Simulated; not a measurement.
**C2H5O2 radical: geometry and frequencies at several levels**

The task, for C2H5O2 radical: geometry and frequencies at several levels. Spin multiplicity 2.

Program: an electronic-structure code. Level of theory: the levels named in each step. These are calculated values, not measurements.

## Step 1: The starting structure

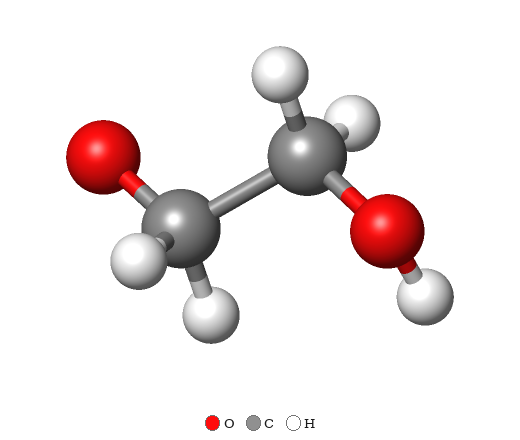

The starting structure, seen from a chosen angle (oxygen red, carbon grey, hydrogen white).

Coordinates:

```xyz
9

O     1.6115   -0.8397    0.1338
C     0.6869   -0.1181   -0.4350
C    -0.6004    0.0567    0.4775
O    -1.5588    0.8627   -0.1151
H     1.0288    0.9200   -0.6481
H     0.3362   -0.5536   -1.4002
H    -0.2882    0.5470    1.4008
H    -0.9698   -0.9507    0.7005
H    -1.9746    0.4044   -0.8555
```

## Step 2: A rough first relaxation, PBE-D4/def2-SVP

Input file input.yaml:

```yaml
crystal:
  periodic: [false, false, false]
  atoms:
    - { symbol: O, position_ang: [1.61147, -0.83971, 0.13378] }
    - { symbol: C, position_ang: [0.68695, -0.11807, -0.43503] }
    - { symbol: C, position_ang: [-0.60035, 0.05669, 0.47754] }
    - { symbol: O, position_ang: [-1.55882, 0.86266, -0.11514] }
    - { symbol: H, position_ang: [1.02884, 0.92004, -0.64809] }
    - { symbol: H, position_ang: [0.33619, -0.55363, -1.40017] }
    - { symbol: H, position_ang: [-0.2882, 0.54696, 1.40077] }
    - { symbol: H, position_ang: [-0.96979, -0.95068, 0.70046] }
    - { symbol: H, position_ang: [-1.97462, 0.4044, -0.85549] }
magnetization:
  spin_polarized: true
  initial_magnetization: 1
basis:
  gaussian: { orbitals: def2-SVP }
hamiltonian:
  xc: pbe
  dispersion: d4
relax:
  f_tol: 0.03
  max_steps: 200
```

Launch:

```sh
dft run input.yaml --threads 2 --pin off --max-ram 5120MiB --backend cpu --events-out ev --progress --plain --runs-dir out
```

Standard output (excerpt; [...] marks lines left out):

```text
Warning: RAYON_NUM_THREADS=2 ignored (pool sized by the plan → 2); use --threads N
[...]
Functional definition: PBE
[...]
892 factors; their error is unknown
[...]
mean field -6235.12727399 eV, -229.1367009982 hartree, gradient 2.1e-7 eV, S^2 0.752141; 3 other end points of the search recorded, 0 dependent functions left out
[...]
reference -6235.12729771 eV, -229.1367018699 hartree; 17, 16 occupied and 64, 65 virtual orbitals, 892 factors
relax step   1: F+E_penalty+E_count = -6235.24104187 eV  Δ(F+E_penalty+E_count) = +0.000e0 eV  max|allowed force component| = 1.053e0 eV/Å  Δτ_max = 0.0000 Å  (134 SCF iters, accepted)
[...]
Atom 1 at     0.713250    -0.106161    -0.462616 Å, force     0.005989    -0.007696     0.010892 eV/Å
Atom 2 at    -0.600335     0.060818     0.471100 Å, force    -0.003911    -0.001517    -0.005595 eV/Å
Atom 3 at    -1.548198     0.881379    -0.130417 Å, force     0.017469    -0.015970     0.005453 eV/Å
Atom 4 at     1.031217     0.956590    -0.651256 Å, force     0.003751     0.005590    -0.000610 eV/Å
Atom 5 at     0.304750    -0.548919    -1.419199 Å, force    -0.002078    -0.004146    -0.001597 eV/Å
Atom 6 at    -0.265614     0.541761     1.409897 Å, force    -0.002058     0.001059    -0.000687 eV/Å
Atom 7 at    -0.960902    -0.967904     0.691862 Å, force    -0.005056     0.002270     0.003167 eV/Å
Atom 8 at    -1.983454     0.374984    -0.841907 Å, force    -0.002887     0.006399    -0.001745 eV/Å
Dipole moment:    -0.508888     0.023228    -0.217052 e Å
```

It took 15 s on 2 threads of Arm Neoverse V2, shared host; peak memory 0.17 GiB.

Step by step:

```
step  energy from step 1 (eV)  largest force component (eV/Å)
   1                   0.0000                          1.0529
   2                  -0.0711                          0.2786
   3                  -0.0801                          0.2009
   4                  -0.0824                          0.1348
   5                  -0.0835                          0.0655
   6                  -0.0836                          0.0175
```

Step 1 is the start.

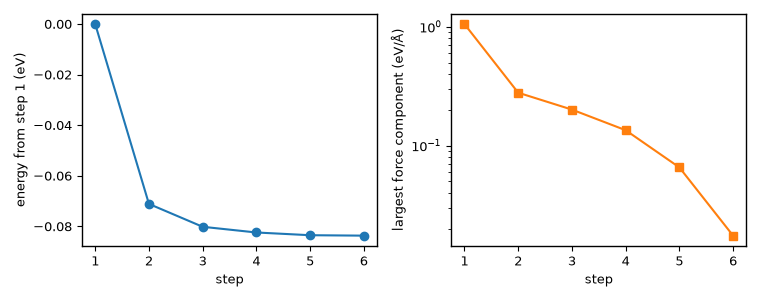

Energy and largest force along the relaxation.

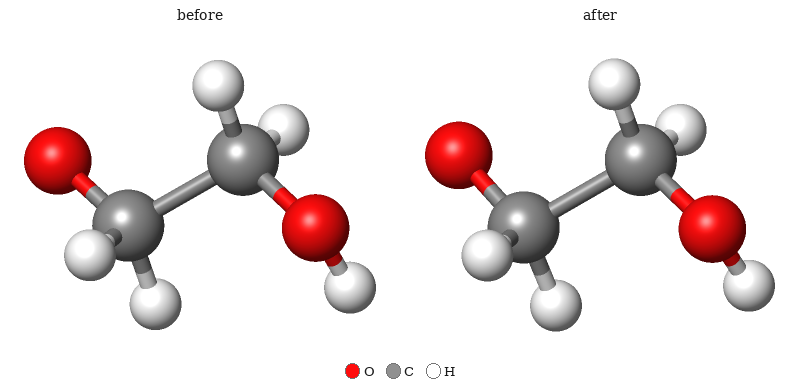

Before and after, at one scale.

Before: Bond lengths: O1–C2 1.303 Å, C2–C3 1.588 Å, C3–O4 1.385 Å, C2–H5 1.114 Å, C2–H6 1.115 Å, C3–H7 1.091 Å, C3–H8 1.096 Å, O4–H9 0.965 Å. Angles: O1–C2–C3 112.7°, O1–C2–H5 112.4°, O1–C2–H6 112.6°, C3–C2–H5 104.9°, C3–C2–H6 106.6°, H5–C2–H6 107.2°, C2–C3–O4 112.3°, C2–C3–H7 107.7°, C2–C3–H8 106.8°, O4–C3–H7 107.4°, O4–C3–H8 112.9°, H7–C3–H8 109.7°, C3–O4–H9 110.5°.

After: Bond lengths: O1–C2 1.325 Å, C2–C3 1.620 Å, C3–O4 1.391 Å, C2–H5 1.125 Å, C2–H6 1.130 Å, C3–H7 1.107 Å, C3–H8 1.112 Å, O4–H9 0.976 Å. Angles: O1–C2–C3 107.8°, O1–C2–H5 116.0°, O1–C2–H6 115.5°, C3–C2–H5 103.2°, C3–C2–H6 103.6°, H5–C2–H6 109.3°, C2–C3–O4 111.4°, C2–C3–H7 106.8°, C2–C3–H8 106.4°, O4–C3–H7 108.5°, O4–C3–H8 114.2°, H7–C3–H8 109.4°, C3–O4–H9 108.3°.

## Step 3: Relaxation, HF/STO-3G

Input file input.yaml:

```yaml
crystal:
  periodic: [false, false, false]
  atoms:
    - { symbol: O, position_ang: [1.5809564, -0.86388724, 0.1911664] }
    - { symbol: C, position_ang: [0.71324974, -0.10616061, -0.46261603] }
    - { symbol: C, position_ang: [-0.60033536, 0.06081789, 0.47109979] }
    - { symbol: O, position_ang: [-1.54819774, 0.88137864, -0.13041745] }
    - { symbol: H, position_ang: [1.0312169, 0.95658992, -0.65125572] }
    - { symbol: H, position_ang: [0.30474957, -0.54891897, -1.41919894] }
    - { symbol: H, position_ang: [-0.26561447, 0.54176124, 1.40989687] }
    - { symbol: H, position_ang: [-0.96090152, -0.96790449, 0.69186168] }
    - { symbol: H, position_ang: [-1.98345352, 0.37498362, -0.84190661] }
magnetization:
  spin_polarized: true
  initial_magnetization: 1
basis:
  gaussian: { orbitals: STO-3G }
hamiltonian:
  xc: hf
relax:
  f_tol: 0.002
  max_steps: 150
```

Launch:

```sh
dft run input.yaml --threads 2 --pin off --max-ram 5120MiB --backend cpu --events-out ev --progress --plain --runs-dir out
```

Standard output (excerpt; [...] marks lines left out):

```text
Warning: RAYON_NUM_THREADS=2 ignored (pool sized by the plan → 2); use --threads N
[...]
Functional definition: HF
[...]
384 factors; integrals over basis functions are off by at most 1.2e-5 eV
[...]
mean field -6132.04232672 eV, -225.3483990594 hartree, gradient 6.6e-6 eV, S^2 0.758186; 3 other end points of the search recorded, 0 dependent functions left out
[...]
reference -6132.04232672 eV, -225.3483990594 hartree; 17, 16 occupied and 8, 9 virtual orbitals, 384 factors
[...]
Atom 4 at     1.044246     0.905651    -0.678002 Å, force    -0.001003     0.000827    -0.000102 eV/Å
Atom 5 at     0.344222    -0.547268    -1.399708 Å, force     0.000211    -0.000590     0.000022 eV/Å
Atom 6 at    -0.295071     0.532309     1.416619 Å, force    -0.000587    -0.001070    -0.000437 eV/Å
Atom 7 at    -0.986811    -0.939573     0.726601 Å, force     0.000194     0.000618     0.000064 eV/Å
Atom 8 at    -1.925526     0.391845    -0.888783 Å, force    -0.001071    -0.001282    -0.001883 eV/Å
Dipole moment:    -0.087585    -0.121377    -0.225736 e Å
```

It took 3.5 s on 2 threads of Arm Neoverse V2, shared host; peak memory 0.083 GiB.

The steps of the relaxation:

```
step  energy from step 1 (eV)  largest force component (eV/Å)
   1                   0.0000                          6.0427
   2                  -0.4690                          1.7582
   3                  -0.5121                          1.1692
   4                  -0.5705                          0.2992
   5                  -0.5317                          0.5844
   6                  -0.5784                          0.0879
   7                  -0.5737                          0.2542
   8                  -0.5795                          0.0183
   9                  -0.5796                          0.0115
  10                  -0.5796                          0.0097
  11                  -0.5796                          0.0169
  12                  -0.5796                          0.0019
```

Step 1 is the start. Steps 5, 7 were tried and not accepted.

Before: Bond lengths: O1–C2 1.325 Å, C2–C3 1.620 Å, C3–O4 1.391 Å, C2–H5 1.125 Å, C2–H6 1.130 Å, C3–H7 1.107 Å, C3–H8 1.112 Å, O4–H9 0.976 Å. Angles: O1–C2–C3 107.8°, O1–C2–H5 116.0°, O1–C2–H6 115.5°, C3–C2–H5 103.2°, C3–C2–H6 103.6°, H5–C2–H6 109.3°, C2–C3–O4 111.4°, C2–C3–H7 106.8°, C2–C3–H8 106.4°, O4–C3–H7 108.5°, O4–C3–H8 114.2°, H7–C3–H8 109.4°, C3–O4–H9 108.3°.

After: Bond lengths: O1–C2 1.442 Å, C2–C3 1.559 Å, C3–O4 1.433 Å, C2–H5 1.095 Å, C2–H6 1.096 Å, C3–H7 1.093 Å, C3–H8 1.097 Å, O4–H9 0.991 Å. Angles: O1–C2–C3 112.7°, O1–C2–H5 108.3°, O1–C2–H6 108.3°, C3–C2–H5 109.7°, C3–C2–H6 110.1°, H5–C2–H6 107.5°, C2–C3–O4 112.5°, C2–C3–H7 108.9°, C2–C3–H8 109.1°, O4–C3–H7 106.9°, O4–C3–H8 111.7°, H7–C3–H8 107.5°, C3–O4–H9 104.1°.

## Step 4: Frequencies, HF/STO-3G

Input file input.yaml:

```yaml
crystal:
  periodic: [false, false, false]
  atoms:
    - { symbol: O, position_ang: [1.68496567, -0.88054744, 0.13835652] }
    - { symbol: C, position_ang: [0.63653228, -0.08452535, -0.45056144] }
    - { symbol: C, position_ang: [-0.60576219, 0.05917277, 0.4811473] }
    - { symbol: O, position_ang: [-1.62512636, 0.89159608, -0.08703979] }
    - { symbol: H, position_ang: [1.04424576, 0.90565121, -0.67800222] }
    - { symbol: H, position_ang: [0.3442219, -0.54726819, -1.39970759] }
    - { symbol: H, position_ang: [-0.29507057, 0.53230871, 1.4166189] }
    - { symbol: H, position_ang: [-0.98681087, -0.93957321, 0.72660139] }
    - { symbol: H, position_ang: [-1.92552563, 0.39184541, -0.88878306] }
magnetization:
  spin_polarized: true
  initial_magnetization: 1
basis:
  gaussian: { orbitals: STO-3G }
hamiltonian:
  xc: hf
phonons: {}
```

Launch:

```sh
dft run input.yaml --threads 2 --pin off --max-ram 5120MiB --backend cpu --events-out ev --progress --plain --runs-dir out
```

Standard output (excerpt; [...] marks lines left out):

```text
Warning: RAYON_NUM_THREADS=2 ignored (pool sized by the plan → 2); use --threads N
[...]
Functional definition: HF
[...]
385 factors; integrals over basis functions are off by at most 1.1e-5 eV
[...]
mean field -6132.62194175 eV, -225.3696995188 hartree, gradient 3.1e-6 eV, S^2 0.755687; 2 other end points of the search recorded, 0 dependent functions left out
[...]
reference -6132.62194175 eV, -225.3696995188 hartree; 17, 16 occupied and 8, 9 virtual orbitals, 385 factors
[...]
Atom 6 at    -0.295071     0.532309     1.416619 Å, force    -0.000569    -0.001075    -0.000448 eV/Å
Atom 7 at    -0.986811    -0.939573     0.726601 Å, force     0.000203     0.000618     0.000053 eV/Å
Atom 8 at    -1.925526     0.391845    -0.888783 Å, force    -0.001039    -0.001272    -0.001898 eV/Å
Dipole moment:    -0.087584    -0.121377    -0.225736 e Å
Vibrations: 102.51 311.70 367.19 505.86 548.46 974.23 1174.66 1266.92 1274.90 1330.86 1511.43 1557.89 1703.07 1731.70 1769.12 1814.89 3558.40 3564.91 3672.47 3690.37 4223.83 cm⁻¹, zero-point energy 2.272343 eV
```

It took 8.7 s on 2 threads of Arm Neoverse V2, shared host; peak memory 0.076 GiB.

Harmonic frequencies (cm⁻¹; negative: imaginary): 103, 312, 367, 506, 548, 974, 1175, 1267, 1275, 1331, 1511, 1558, 1703, 1732, 1769, 1815, 3558, 3565, 3672, 3690, 4224.

## Step 5: Relaxation, HF/6-31G*

Input file input.yaml:

```yaml
crystal:
  periodic: [false, false, false]
  atoms:
    - { symbol: O, position_ang: [1.5809564, -0.86388724, 0.1911664] }
    - { symbol: C, position_ang: [0.71324974, -0.10616061, -0.46261603] }
    - { symbol: C, position_ang: [-0.60033536, 0.06081789, 0.47109979] }
    - { symbol: O, position_ang: [-1.54819774, 0.88137864, -0.13041745] }
    - { symbol: H, position_ang: [1.0312169, 0.95658992, -0.65125572] }
    - { symbol: H, position_ang: [0.30474957, -0.54891897, -1.41919894] }
    - { symbol: H, position_ang: [-0.26561447, 0.54176124, 1.40989687] }
    - { symbol: H, position_ang: [-0.96090152, -0.96790449, 0.69186168] }
    - { symbol: H, position_ang: [-1.98345352, 0.37498362, -0.84190661] }
magnetization:
  spin_polarized: true
  initial_magnetization: 1
basis:
  gaussian: { orbitals: "6-31G*" }
hamiltonian:
  xc: hf
relax:
  f_tol: 0.002
  max_steps: 150
```

Launch:

```sh
dft run input.yaml --threads 2 --pin off --max-ram 5120MiB --backend cpu --events-out ev --progress --plain --runs-dir out
```

Standard output (excerpt; [...] marks lines left out):

```text
Warning: RAYON_NUM_THREADS=2 ignored (pool sized by the plan → 2); use --threads N
[...]
Functional definition: HF
[...]
778 factors; integrals over basis functions are off by at most 3.8e-4 eV
[...]
mean field -6212.17578873 eV, -228.2932494718 hartree, gradient 8.1e-6 eV, S^2 0.763149; 3 other end points of the search recorded, 0 dependent functions left out
[...]
reference -6212.17578873 eV, -228.2932494718 hartree; 17, 16 occupied and 53, 54 virtual orbitals, 778 factors
[...]
Atom 4 at     1.067793     0.891011    -0.647950 Å, force    -0.000248     0.000267    -0.000145 eV/Å
Atom 5 at     0.378700    -0.528046    -1.396601 Å, force     0.000331    -0.000565     0.000423 eV/Å
Atom 6 at    -0.301944     0.534161     1.386316 Å, force    -0.000013     0.000184    -0.000257 eV/Å
Atom 7 at    -0.979616    -0.927656     0.704575 Å, force     0.000065     0.000132     0.000096 eV/Å
Atom 8 at    -2.018593     0.381291    -0.808595 Å, force     0.000634     0.000722     0.000876 eV/Å
Dipole moment:    -0.227590    -0.123477    -0.266431 e Å
```

Run time: 11 s. Hardware: 2 threads of Arm Neoverse V2, shared host; peak memory 0.14 GiB.

The steps of the relaxation:

| step | E - E(step 1) (eV) | largest force component (eV/Å) |
| --- | --- | --- |
| 1 | 0.0000 | 3.3345 |
| 2 | -0.2225 | 1.6493 |
| 3 | -0.3026 | 0.5700 |
| 4 | -0.3389 | 0.7123 |
| 5 | -0.3561 | 0.4809 |
| 6 | -0.3595 | 0.2398 |
| 7 | -0.3628 | 0.1245 |
| 8 | -0.3639 | 0.0321 |
| 9 | -0.3639 | 0.0238 |
| 10 | -0.3639 | 0.0099 |
| 11 | -0.3639 | 0.0049 |
| 12 | -0.3639 | 0.0015 |

Step 1 is the start.

Before: Bond lengths: O1–C2 1.325 Å, C2–C3 1.620 Å, C3–O4 1.391 Å, C2–H5 1.125 Å, C2–H6 1.130 Å, C3–H7 1.107 Å, C3–H8 1.112 Å, O4–H9 0.976 Å. Angles: O1–C2–C3 107.8°, O1–C2–H5 116.0°, O1–C2–H6 115.5°, C3–C2–H5 103.2°, C3–C2–H6 103.6°, H5–C2–H6 109.3°, C2–C3–O4 111.4°, C2–C3–H7 106.8°, C2–C3–H8 106.4°, O4–C3–H7 108.5°, O4–C3–H8 114.2°, H7–C3–H8 109.4°, C3–O4–H9 108.3°.

After: Bond lengths: O1–C2 1.384 Å, C2–C3 1.523 Å, C3–O4 1.402 Å, C2–H5 1.087 Å, C2–H6 1.089 Å, C3–H7 1.082 Å, C3–H8 1.087 Å, O4–H9 0.947 Å. Angles: O1–C2–C3 112.7°, O1–C2–H5 107.4°, O1–C2–H6 107.9°, C3–C2–H5 110.5°, C3–C2–H6 111.4°, H5–C2–H6 106.7°, C2–C3–O4 111.1°, C2–C3–H7 109.5°, C2–C3–H8 109.9°, O4–C3–H7 106.9°, O4–C3–H8 111.7°, H7–C3–H8 107.6°, C3–O4–H9 109.9°.

## Step 6: Frequencies, HF/6-31G*

Input file input.yaml:

```yaml
crystal:
  periodic: [false, false, false]
  atoms:
    - { symbol: O, position_ang: [1.63177267, -0.86029188, 0.13690534] }
    - { symbol: C, position_ang: [0.63807697, -0.08502959, -0.43601558] }
    - { symbol: C, position_ang: [-0.58578182, 0.05535992, 0.45901295] }
    - { symbol: O, position_ang: [-1.558738, 0.8678603, -0.13901754] }
    - { symbol: H, position_ang: [1.06779325, 0.89101109, -0.64795] }
    - { symbol: H, position_ang: [0.37870035, -0.52804639, -1.39660126] }
    - { symbol: H, position_ang: [-0.30194432, 0.53416116, 1.38631644] }
    - { symbol: H, position_ang: [-0.97961622, -0.92765593, 0.70457482] }
    - { symbol: H, position_ang: [-2.01859289, 0.38129133, -0.80859516] }
magnetization:
  spin_polarized: true
  initial_magnetization: 1
basis:
  gaussian: { orbitals: "6-31G*" }
hamiltonian:
  xc: hf
phonons: {}
```

Launch:

```sh
dft run input.yaml --threads 2 --pin off --max-ram 5120MiB --backend cpu --events-out ev --progress --plain --runs-dir out
```

Standard output (excerpt; [...] marks lines left out):

```text
Warning: RAYON_NUM_THREADS=2 ignored (pool sized by the plan → 2); use --threads N
[...]
Functional definition: HF
[...]
776 factors; integrals over basis functions are off by at most 3.3e-4 eV
[...]
mean field -6212.53971672 eV, -228.3066235789 hartree, gradient 4.7e-6 eV, S^2 0.757585; 2 other end points of the search recorded, 0 dependent functions left out
[...]
reference -6212.53971672 eV, -228.3066235789 hartree; 17, 16 occupied and 53, 54 virtual orbitals, 776 factors
[...]
Atom 6 at    -0.301944     0.534161     1.386316 Å, force    -0.000026     0.000187    -0.000263 eV/Å
Atom 7 at    -0.979616    -0.927656     0.704575 Å, force     0.000062     0.000133     0.000098 eV/Å
Atom 8 at    -2.018593     0.381291    -0.808595 Å, force     0.000635     0.000721     0.000876 eV/Å
Dipole moment:    -0.227590    -0.123477    -0.266431 e Å
Vibrations: 150.84 298.84 318.08 514.66 572.13 960.96 1130.29 1168.57 1199.78 1209.14 1416.00 1467.10 1515.60 1578.21 1601.10 1664.35 3183.54 3207.31 3229.97 3294.70 4109.93 cm⁻¹, zero-point energy 2.094781 eV
```

It took 24 s on 2 threads of Arm Neoverse V2, shared host; peak memory 0.14 GiB.

Harmonic frequencies (cm⁻¹; negative: imaginary): 151, 299, 318, 515, 572, 961, 1130, 1169, 1200, 1209, 1416, 1467, 1516, 1578, 1601, 1664, 3184, 3207, 3230, 3295, 4110.

(Continued in part 2 of 3.)
